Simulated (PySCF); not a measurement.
```yaml
atoms:
  - { symbol: C, position_ang: [-1.1657, -1.3488, 0.8530] }
  - { symbol: C, position_ang: [0.2538, -0.9324, 0.6132] }
  - { symbol: O, position_ang: [1.1980, -1.5573, 1.0420] }
  - { symbol: C, position_ang: [0.5017, 0.3049, -0.1882] }
  - { symbol: C, position_ang: [-0.4194, 1.1121, -0.7372] }
  - { symbol: C, position_ang: [-1.8160, 0.9852, -0.6881] }
  - { symbol: N, position_ang: [-2.9634, 0.9549, -0.6965] }
  - { symbol: C, position_ang: [1.9646, 0.6039, -0.3489] }
  - { symbol: F, position_ang: [2.1851, 1.7347, -1.0861] }
  - { symbol: H, position_ang: [-1.7082, -0.5672, 1.3811] }
  - { symbol: H, position_ang: [-1.6740, -1.5296, -0.0920] }
  - { symbol: H, position_ang: [-1.1721, -2.2591, 1.4477] }
  - { symbol: H, position_ang: [-0.0898, 1.9822, -1.2968] }
  - { symbol: H, position_ang: [2.4689, -0.2267, -0.8567] }
  - { symbol: H, position_ang: [2.4323, 0.7512, 0.6318] }
```

Geometry: GFN2-xTB.

Computed with wB97X-D/def2-SVPD, SCF density, gas phase in PySCF.

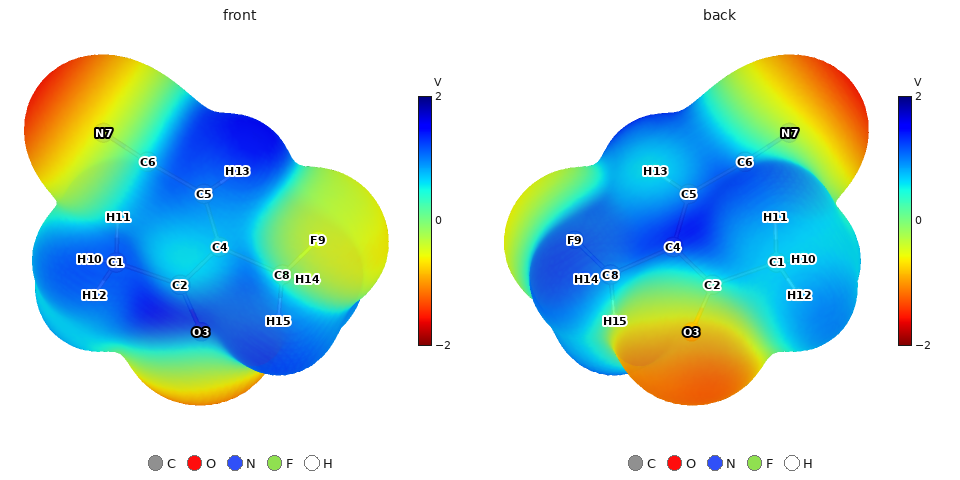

C₆H₆FNO (SMILES CC(=O)/C(=C\C#N)CF). The electrostatic potential painted on the density surface at 0.002 e/bohr³, seen from the front and from behind; the colour scale runs from red (negative) to blue (positive).

Question: Describe the electrostatic potential map.

Answer: The most negative region (about −1.5 V) lies over N7, the most positive (about +1.5 V) over H13. N7 is a likely acceptor of a hydrogen bond.

Question: What dipole moment does the calculation give?

Answer: Its dipole moment is 1.17 D.

Timing: the TDDFT wB97X-D/def2-SVPD run behind this (15 atoms in its input) took 56 s of wall time on one thread of Arm Neoverse V2, with a peak memory of 0.98 GiB. The host was shared with other jobs.
